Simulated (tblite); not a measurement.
**C2H8Sn (SMILES [CH3][SnH2][CH3]): GFN1-xTB**

Aim: the electronic atomisation energy of C2H8Sn at GFN1-xTB, from 4 runs. 

Program for the calculation: tblite 0.8.0.

17 further runs of the same task are left out: 17 set aside as unsound or not needed.

## 1. Starting point

The species is C2H8Sn (11 atoms), meant as a singlet with charge 0. SMILES: `[CH3][SnH2][CH3]`. The shape was relaxed beforehand at GFN1-xTB.

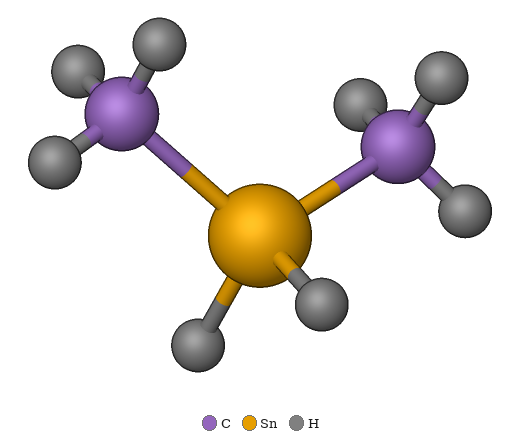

The structure, seen from a chosen angle (carbon purple, tin amber, hydrogen grey).

## 2. Vibrational wavenumbers at GFN1-xTB

molecule.xyz reads:

```xyz
11

C     -1.342738     1.148556    -0.483152
Sn    -0.254942    -0.705978    -0.282150
C      1.614649    -0.460249     0.770104
H     -2.270755     0.975387    -1.016908
H     -0.759367     1.877479    -1.034329
H     -1.577833     1.562726     0.490829
H      0.036816    -1.356900    -1.806211
H     -1.209578    -1.835894     0.520074
H      2.260630     0.235641     0.246760
H      1.444012    -0.082984     1.772101
H      2.124307    -1.414684     0.843583
```

calc.py reads:

```python
import json
import numpy as np
from tblite.interface import Calculator
from tblite.interface import symbols_to_numbers
from ase.data import atomic_masses

symbols = list(map(str, np.loadtxt("molecule.xyz", skiprows=2, usecols=0, dtype=str, ndmin=1)))
numbers = np.array(symbols_to_numbers(symbols))
positions = np.loadtxt("molecule.xyz", skiprows=2, usecols=(1, 2, 3), ndmin=2) / 0.5291772

calc = Calculator("GFN1-xTB", numbers, positions, charge=0, uhf=0)
calc.set("verbosity", 0)
calc.set("accuracy", 0.01)
sp = calc.singlepoint()
h = 0.005  # bohr
n = positions.size
H, D = np.zeros((n, n)), np.zeros((n, 3))
for a in range(n):
    g, d = [], []
    for sign in (1, -1):
        x = positions.ravel().copy()
        x[a] += sign * h
        calc.update(x.reshape(-1, 3))
        y = calc.singlepoint()
        g.append(y.get('gradient').ravel())
        d.append(y.get('dipole'))
    H[a], D[a] = (g[0] - g[1]) / (2 * h), (d[0] - d[1]) / (2 * h)
mass = np.repeat(atomic_masses[numbers], 3)
H = (H + H.T) / 2 / np.sqrt(np.outer(mass, mass))
# project out translations and rotations
com = positions - atomic_masses[numbers] @ positions / atomic_masses[numbers].sum()
T = [np.tile(v, len(numbers)) for v in np.eye(3)] + [np.cross(com, v).ravel() for v in np.eye(3)]
U, sv, _ = np.linalg.svd((np.array(T) * np.sqrt(mass)).T)
Q = U[:, (sv > 1e-3 * sv.max()).sum():]
w, V = np.linalg.eigh(Q.T @ H @ Q)
freq = np.sign(w) * np.sqrt(np.abs(w)) * 5140.487
inten = (((Q @ V).T / np.sqrt(mass)) @ D) ** 2
inten = inten.sum(axis=1) * 974.88
print(f"E = {sp.get('energy'):.8f} Eh, max gradient {np.abs(sp.get('gradient')).max():.2e} Eh/bohr")
print("mode   frequency/cm^-1   IR/(km/mol)")
for i, (v, s) in enumerate(zip(freq, inten), 1):
    print(f"{i:4d} {v:14.2f} {s:14.3f}")
zpe = freq[freq > 0].sum() / 2 / 219474.63
print(f"imaginary modes: {(freq < -10).sum()}, zero-point energy {zpe:.6f} Eh = {zpe * 2625.4996:.4f} kJ/mol")
out = {k: np.asarray(sp.get(k)).tolist() for k in ("energy", "gradient", "charges", "dipole", "orbital-energies", "orbital-occupations")}
out.update(symbols=symbols, positions=(positions * 0.529177210903).tolist(), frequencies=freq.tolist(), intensities=inten.tolist(), zpe=zpe)
json.dump(out, open("results.json", "w"))
```

Run with:

```
python calc.py
```

The program printed:

```text
E = -11.00189813 Eh, max gradient 2.46e-06 Eh/bohr
mode   frequency/cm^-1   IR/(km/mol)
   1          75.14          0.000
   2          78.53          0.000
   3         123.80          2.158
   4         312.17         38.250
   5         493.89          0.000
   6         496.78         30.362
   7         530.14        208.447
   8         546.81         85.046
   9         731.30        230.029
  10         733.45        383.992
  11         749.38        285.744
  12         754.92         12.749
  13         757.87          0.000
  14        1273.36          0.035
  15        1278.97         15.733
  16        1450.51          0.000
  17        1452.18          5.404
  18        1453.05          1.587
  19        1453.86          4.476
  20        1795.58        585.362
  21        1906.52        841.176
  22        3068.50         22.848
  23        3069.18          8.134
  24        3114.81         18.932
  25        3114.90          6.821
  26        3117.15          0.401
  27        3117.21         25.365
imaginary modes: 0, zero-point energy 0.084406 Eh = 221.6079 kJ/mol
```

Run time: 0.8 s. Hardware: 1 thread of Intel Xeon at 2.50GHz (Skylake/Cascade Lake), shared host.

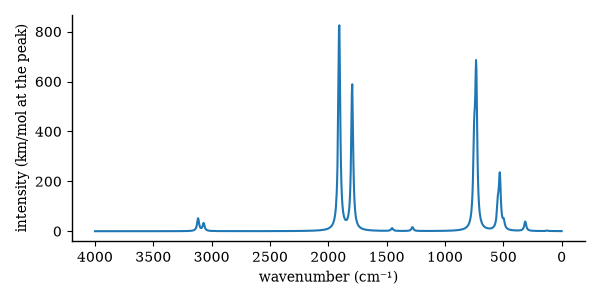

Harmonic infrared spectrum, unscaled, lines broadened by 10 cm⁻¹.

## 3. The C atom: a single-point energy at GFN1-xTB

calc.py reads:

```python
"""GFN1-xTB single point"""
import json
import numpy as np
from tblite.interface import Calculator

symbols = ["C"]
numbers = np.array([6])
positions = np.array([  # bohr
    [0.000000, 0.000000, 0.000000],
])

xtb = Calculator("GFN1-xTB", numbers, positions, charge=0, uhf=2)
xtb.set("accuracy", 0.1)
xtb.add("spin-polarization", 1.0)
res = xtb.singlepoint()

print(f"Energy: {res.get('energy'):.8f} Eh")
eps = np.atleast_2d(res.get("orbital-energies")) * 27.211386
occ = np.atleast_2d(res.get("orbital-occupations"))
filled = occ.sum(axis=0) if eps.shape[0] == 1 else occ[0]
homo = np.nonzero(filled > 0.5)[0].max()
print("  MO   occupation   energy/eV")
for i in range(max(0, homo - 4), min(eps.shape[1], homo + 5)):
    print(f"{i + 1:4d} {filled[i]:10.4f} {eps[0, i]:12.4f}")
mu = res.get("dipole") * 2.541746
print(f"|mu|: {np.linalg.norm(mu):.4f} D, components " + " ".join(f"{c:.4f}" for c in mu))
q = res.get("charges")
print("Charges:", " ".join(f"{s}{i + 1}={c:+.4f}" for i, (s, c) in enumerate(zip(symbols, q))))
out = {k: np.asarray(res.get(k)).tolist() for k in ("energy", "gradient", "charges", "dipole", "orbital-energies", "orbital-occupations")}
out.update(symbols=symbols, positions=(positions * 0.529177210903).tolist())
json.dump(out, open("results.json", "w"))
```

Run the same way, it converges to -1.78467 Eh (log not shown).

## 4. The H atom: a single-point energy at GFN1-xTB

input.xyz reads:

```xyz
1
start geometry
H      0.000000     0.000000     0.000000
```

run.py reads:

```python
import json
import numpy as np
from tblite.interface import Calculator
from tblite.interface import symbols_to_numbers

symbols = list(map(str, np.loadtxt("input.xyz", skiprows=2, usecols=0, dtype=str, ndmin=1)))
numbers = np.array(symbols_to_numbers(symbols))
positions = np.loadtxt("input.xyz", skiprows=2, usecols=(1, 2, 3), ndmin=2) / 0.52917721

tb = Calculator("GFN1-xTB", numbers, positions, charge=0, uhf=1)
tb.set("verbosity", 0)
tb.set("accuracy", 0.1)
tb.add("spin-polarization", 1.0)
res = tb.singlepoint()

print(f"E(total): {res.get('energy') * 27.211386:.8f} eV")
eps = np.atleast_2d(res.get("orbital-energies")) * 27.211386
occ = np.atleast_2d(res.get("orbital-occupations"))
filled = occ.sum(axis=0) if eps.shape[0] == 1 else occ[0]
homo = np.nonzero(filled > 0.5)[0].max()
print(f"HOMO {eps[0, homo]:.4f} eV")
if homo + 1 < eps.shape[1]:
    print(f"LUMO {eps[0, homo + 1]:.4f} eV, gap {eps[0, homo + 1] - eps[0, homo]:.4f} eV")
mu = res.get("dipole") * 2.541746
print(f"dipole: {np.linalg.norm(mu):.4f} D, components " + " ".join(f"{c:.4f}" for c in mu))
q = res.get("charges")
print("Charges:", " ".join(f"{s}{i + 1}={c:+.4f}" for i, (s, c) in enumerate(zip(symbols, q))))
out = {k: np.asarray(res.get(k)).tolist() for k in ("energy", "gradient", "charges", "dipole", "orbital-energies", "orbital-occupations")}
out.update(symbols=symbols, positions=(positions * 0.529177210903).tolist())
json.dump(out, open("results.json", "w"))
```

Run with:

```
python run.py
```

The program printed:

```text
E(total): -11.89796014 eV
HOMO -12.8725 eV
LUMO -4.1209 eV, gap 8.7516 eV
dipole: 0.0000 D, components 0.0000 0.0000 0.0000
Charges: H1=+0.0000
```

It took 0.33 s on 1 thread of Intel Xeon at 2.50GHz (Skylake/Cascade Lake), shared host.

## 5. The Sn atom: the energy at GFN1-xTB

run.py reads:

```python
"""GFN1-xTB single point"""
import json
import numpy as np
from tblite.interface import Calculator

symbols = ["Sn"]
numbers = np.array([50])
positions = np.array([  # bohr
    [0.000000, 0.000000, 0.000000],
])

calc = Calculator("GFN1-xTB", numbers, positions, charge=0, uhf=2)
calc.set("accuracy", 0.1)
calc.add("spin-polarization", 1.0)
sp = calc.singlepoint()

print(f"Energy: {sp.get('energy'):.8f} Eh")
eps = np.atleast_2d(sp.get("orbital-energies")) * 27.211386
occ = np.atleast_2d(sp.get("orbital-occupations"))
filled = occ.sum(axis=0) if eps.shape[0] == 1 else occ[0]
homo = np.nonzero(filled > 0.5)[0].max()
print(f"HOMO {eps[0, homo]:.4f} eV")
if homo + 1 < eps.shape[1]:
    print(f"LUMO {eps[0, homo + 1]:.4f} eV, gap {eps[0, homo + 1] - eps[0, homo]:.4f} eV")
mu = sp.get("dipole") * 2.541746
print(f"|mu|: {np.linalg.norm(mu):.4f} D, components " + " ".join(f"{c:.4f}" for c in mu))
q = sp.get("charges")
print("Charges:", " ".join(f"{s}{i + 1}={c:+.4f}" for i, (s, c) in enumerate(zip(symbols, q))))
out = {k: np.asarray(sp.get(k)).tolist() for k in ("energy", "gradient", "charges", "dipole", "orbital-energies", "orbital-occupations")}
out.update(symbols=symbols, positions=(positions * 0.529177210903).tolist())
json.dump(out, open("results.json", "w"))
```

Run the same way, it converges to -2.36278 Eh (log not shown).

## 6. Summary of results

Level: GFN1-xTB.

| quantity | value |
| --- | --- |
| molecule: total energy | -11.00190 Eh |
| molecule: dipole moment | 0.78 D |
| molecule: HOMO energy | -11.80 eV |
| molecule: LUMO energy | -5.53 eV |
| molecule: HOMO–LUMO gap | 6.27 eV |
| molecule: largest force on an atom | 0.000 eV/Å |
| molecule: lowest harmonic wavenumber | 75 cm⁻¹ |
| molecule: highest harmonic wavenumber | 3117 cm⁻¹ |
| molecule: zero-point energy | 221.6 kJ/mol |
| C atom: total energy | -1.78467 Eh |
| C atom: dipole moment | 0.00 D |
| C atom: HOMO energy (as the program lists it) | -11.29 eV |
| C atom: largest force on an atom | 0.000 eV/Å |
| H atom: total energy | -0.43724 Eh |
| H atom: dipole moment | 0.00 D |
| H atom: HOMO energy (as the program lists it) | -12.87 eV |
| H atom: largest force on an atom | 0.000 eV/Å |
| Sn atom: total energy | -2.36278 Eh |
| Sn atom: dipole moment | 0.00 D |
| Sn atom: HOMO energy (as the program lists it) | -8.28 eV |
| Sn atom: LUMO energy (as the program lists it) | -2.40 eV |
| Sn atom: largest force on an atom | 0.000 eV/Å |
| electronic atomisation energy | 42.772 eV |

**Reading.** Taking the molecule apart into free atoms costs 42.77 eV (4127 kJ/mol), before zero-point energy and without spin-orbit coupling. Tight-binding and semi-empirical models aren't fitted to free atoms, so this value can be far from the true one. All 27 modes (molecule) are real, so the shape is a minimum at this level.
